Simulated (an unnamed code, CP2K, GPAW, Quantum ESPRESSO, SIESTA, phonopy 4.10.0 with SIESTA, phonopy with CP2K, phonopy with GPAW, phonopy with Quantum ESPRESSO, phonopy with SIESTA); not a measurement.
# AgSnI3 (Pm-3m): modes at Γ in several programs, part 3 of 3

Wanted: relaxed cell and Γ modes of AgSnI3 (Pm-3m), from more than one program.

Quantum ESPRESSO 7.5; DFT LDA, scalar-relativistic, plane waves, JTH PAW pseudopotentials (first level; the others are named where they enter).

So far, highest optical zone-centre mode (no LO-TO term) (cm⁻¹): step 5 (force constants by phonopy, Quantum ESPRESSO LDA (own cell)) 126; step 7 (from forces to phonons, GPAW LDA) 126; step 10 (from forces to phonons, CP2K LDA DZVP-MOLOPT-SR-GTH) 123.

The structure was built from a prototype and need not be the compound's stable phase.

## Step 13: Force constants by phonopy, SIESTA LDA DZP

Level of this step: DFT LDA, numerical atomic orbitals (DZP), PseudoDojo norm-conserving pseudopotentials converted to PSML (phonopy 4.10.0 with SIESTA).

Input file phonons.py:

```python
import numpy as np
import phonopy

ph = phonopy.load('phonopy_disp.yaml', produce_fc=False, is_nac=False)
f = np.load('forces.npy')
ph.forces = f - f.mean(axis=1, keepdims=True)
ph.produce_force_constants()
ph.symmetrize_force_constants()
ph.run_qpoints([[0, 0, 0]])
print('THz', np.round(ph.qpoints.frequencies[0], 3))
ph.set_irreps([0, 0, 0], degeneracy_tolerance=0.05)
ph.show_irreps()
```

Run with:

```bash
$ python phonons.py
```

Output:

```text
THz [-1.867 -1.867 -1.867 -0.936 -0.936 -0.936 -0.     0.     0.     0.136
  0.136  0.136  4.36   4.36   4.36 ]

-------------------------------
  Irreducible representations
-------------------------------
q-point: [0. 0. 0.]
Point group: m-3m
Point group at q-point: m-3m

Original rotation matrices:

     1         2         3         4         5         6
 --------  --------  --------  --------  --------  --------
  1  0  0  -1  0  0   0 -1  0   0  1  0  -1  0  0   1  0  0
  0  1  0   0 -1  0   1  0  0  -1  0  0   0 -1  0   0  1  0
  0  0  1   0  0 -1   0  0  1   0  0 -1   0  0  1   0  0 -1

     7         8         9        10        11        12
 --------  --------  --------  --------  --------  --------
[...]
13        14        15        16        17        18
 --------  --------  --------  --------  --------  --------
[...]
37        38        39        40        41        42
[...]
43        44        45        46        47        48
[...]
Transformation matrix:

 1.000  0.000  0.000
 0.000  1.000  0.000
[...]
C2        sgd       C3        S6        C4        S4
[...]
C3        S6        C2        sgd       C3        S6
[...]
C4        S4        C3        S6        C4        S4
[...]
C3        S6        C2        sgd       C3        S6
 --------  --------  --------  --------  --------  --------
[...]
C2        sgd       C3        S6        C4        S4
 --------  --------  --------  --------  --------  --------
[...]
0  0 -1   0  0  1   0  0 -1   0  0  1   0  0 -1   0  0  1
  0 -1  0   0  1  0  -1  0  0   1  0  0   0  1  0   0 -1  0

Character table:

  1 (  -1.867): T1u
    ( 3,   0.0) ( 3, 180.0) ( 1,   0.0) ( 1, 180.0) ( 1, 180.0) ( 1,   0.0)
    ( 1,   0.0) ( 1, 180.0) ( 1, 180.0) ( 1,   0.0) ( 1, 180.0) ( 1,   0.0)
    ( 1, 180.0) ( 1,   0.0) ( 1, 180.0) ( 1,   0.0) ( 0,   0.0) ( 0,   0.0)
[...]
4 (  -0.936): T2u
[...]
7 (  -0.000): T1u
[...]
10 (   0.136): T1u
[...]
13 (   4.360): T1u
[...]
( 0,   0.0) ( 0,   0.0) ( 1, 180.0) ( 1,   0.0) ( 0,   0.0) ( 0,   0.0)
    ( 1, 180.0) ( 1,   0.0) ( 0,   0.0) ( 0,   0.0) ( 1,   0.0) ( 1, 180.0)
```

Numbers from this step:

- highest optical zone-centre mode (no LO-TO term): 145.4 cm⁻¹
- lowest optical zone-centre mode: -62.27 cm⁻¹

No LO-TO term; unit eigenvectors of the mass-weighted matrix. The modes at Γ (shares of kinetic energy by element, %) (negative means imaginary):

| mode | frequency (cm⁻¹) | symmetry | Ag % | Sn % | I % |
| --- | --- | --- | --- | --- | --- |
| 1 | -62.3 | T1u | 73 | 0 | 27 |
| 2 | -62.3 | T1u | 73 | 0 | 27 |
| 3 | -62.3 | T1u | 73 | 0 | 27 |
| 4 | -31.2 | T2u | 0 | 0 | 100 |
| 5 | -31.2 | T2u | 0 | 0 | 100 |
| 6 | -31.2 | T2u | 0 | 0 | 100 |
| 7 | 0.0 | T1u | 18 | 20 | 63 |
| 8 | 0.0 | T1u | 18 | 20 | 63 |
| 9 | 0.0 | T1u | 18 | 20 | 63 |
| 10 | 4.5 | T1u | 10 | 48 | 42 |
| 11 | 4.5 | T1u | 10 | 48 | 42 |
| 12 | 4.5 | T1u | 10 | 48 | 42 |
| 13 | 145.4 | T1u | 0 | 32 | 68 |
| 14 | 145.4 | T1u | 0 | 32 | 68 |
| 15 | 145.4 | T1u | 0 | 32 | 68 |

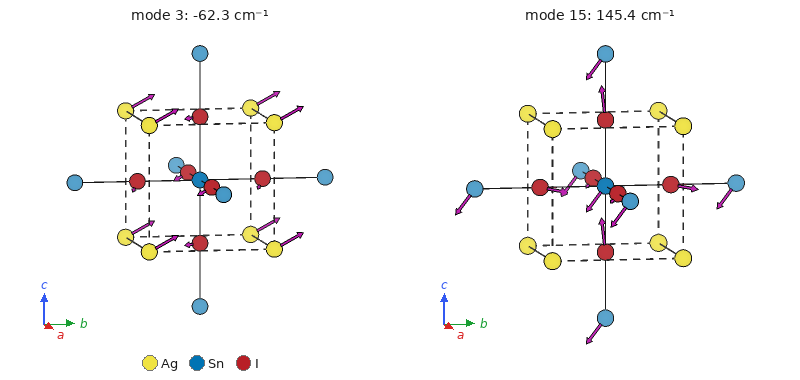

Displacement patterns of modes 3 and 15 at Γ; arrows are exaggerated. Some periodic images of atoms are drawn too.

The highest optical mode goes from 126 cm⁻¹ in the first level to 145 cm⁻¹ in the same cell.

## Step 14: The two compared: Quantum ESPRESSO LDA JTH PAW 40 (own cell) and SIESTA LDA DZP

Numbers from this step:

| Quantity | Value |
| --- | --- |
| root-mean-square difference | 12.32 cm⁻¹ |
| largest difference | 19.51 cm⁻¹ |

Optical modes, paired by symmetry label. Frequencies side by side, by row:

| q (reciprocal lattice) | mode | Quantum ESPRESSO LDA JTH PAW 40 (own cell) (cm⁻¹) | SIESTA LDA DZP (cm⁻¹) |
| --- | --- | --- | --- |
| 0 0 0 | 1 | -61.02 | -62.27 |
| 0 0 0 | 2 | -61.02 | -62.27 |
| 0 0 0 | 3 | -61.02 | -62.27 |
| 0 0 0 | 4 | -26.66 | -31.23 |
| 0 0 0 | 5 | -26.66 | -31.23 |
| 0 0 0 | 6 | -26.66 | -31.23 |
| 0 0 0 | 10 | 18.82 | 4.52 |
| 0 0 0 | 11 | 18.82 | 4.52 |
| 0 0 0 | 12 | 18.82 | 4.52 |
| 0 0 0 | 13 | 125.9 | 145.4 |
| 0 0 0 | 14 | 125.9 | 145.4 |
| 0 0 0 | 15 | 125.9 | 145.4 |

The largest difference on the solved modes is 19.5 cm⁻¹, 15 % of the first level's highest frequency, on a mode that goes from 126 to 145 cm⁻¹.

## Step 15: The ladder

Results are set side by side.

Optical modes at the zone centre, no LO-TO term. Levels:

```
                                     level  volume (Å³/atom)  highest (cm⁻¹)  median (cm⁻¹)  lowest optical (cm⁻¹)  imaginary modes
Quantum ESPRESSO LDA JTH PAW 40 (own cell)             39.72           125.9           -3.9                    -61                6
                              GPAW LDA 600             39.72           125.6           -2.5                  -60.8                6
           CP2K LDA DZVP-MOLOPT-SR-GTH 800             39.72           122.8          -21.6                  -63.7                9
                            SIESTA LDA DZP             39.72           145.4          -13.4                  -62.3                6
```

The highest mode spans 122.8 to 145.4 cm⁻¹ over the rows.

## Step 16: Results

```json
{"space group after relaxation": "Pm-3m", "highest and lowest optical mode, Quantum ESPRESSO LDA JTH PAW 40 (own cell)": "126 and -61 cm⁻¹", "highest and lowest optical mode, GPAW LDA 600": "126 and -61 cm⁻¹", "highest and lowest optical mode, CP2K LDA DZVP-MOLOPT-SR-GTH 800": "123 and -64 cm⁻¹", "highest and lowest optical mode, SIESTA LDA DZP": "145 and -62 cm⁻¹", "highest optical zone-centre mode (no LO-TO term) (first level)": "125.9 cm⁻¹"}
```

**Reading.** With Quantum ESPRESSO LDA the optical modes of AgSnI3 at the zone centre run from 61i to 126 cm⁻¹, so the structure is a saddle point at this level. In the first level's cell, GPAW LDA 600 misses Quantum ESPRESSO LDA JTH PAW 40 by 0.87 %, and CP2K LDA DZVP-MOLOPT-SR-GTH 800, the farthest, misses it by 12 % of its highest frequency (root mean square). Of the further levels GPAW LDA 600 and SIESTA LDA DZP stand closest, 10 % apart by the same measure. Imaginary modes count as negative numbers here; near zero a small change of the force constants moves a frequency far, so these shares overstate differences in soft modes and another measure could rank the levels otherwise. Where modes are paired by rank, a crossing of modes can hide larger changes than these shares show. Every level has imaginary modes at the zone centre, so this structure is a saddle point. These are harmonic frequencies at zero temperature: anharmonic shifts and linewidths and thermal expansion are left out. Spin-orbit coupling is left out, which can matter for the heavy elements here. In a metal the frequencies hang on the k mesh and the smearing, most of all near Kohn anomalies. The unnamed code's run uses PAW files made for PBE under another functional. The structure is a hypothetical one, built on a prototype. The electrons are smeared by 0.0999611 and 0.1 eV in the forces, which acts like an electron temperature; in a metal or semimetal, modes can move by several per cent with it and with the k mesh.

Measured cost of this study's runs, whether or not they are used above (LDA, AgSnI3, 5 atoms), on shared hosts:

| program | run | k-mesh | cutoff | basis | supercell | hardware | wall time |
| --- | --- | --- | --- | --- | --- | --- | --- |
| unnamed code | SCF | 4×4×4 | 420 eV | – | – | 4 threads of Arm Neoverse V1 | 2.4 s |

[Host names and launcher messages were left out of these logs when they were recorded.]

[Logs are printed without paths, hosts, clocks, repeated set-up lines and the standing remarks that a program may print on its own settings, such as how far it seeks lower states.]

[Hosts, paths, dates, database ids (printed as entryN), source tags and the programs' standing remarks are cut or masked in the printed files.]
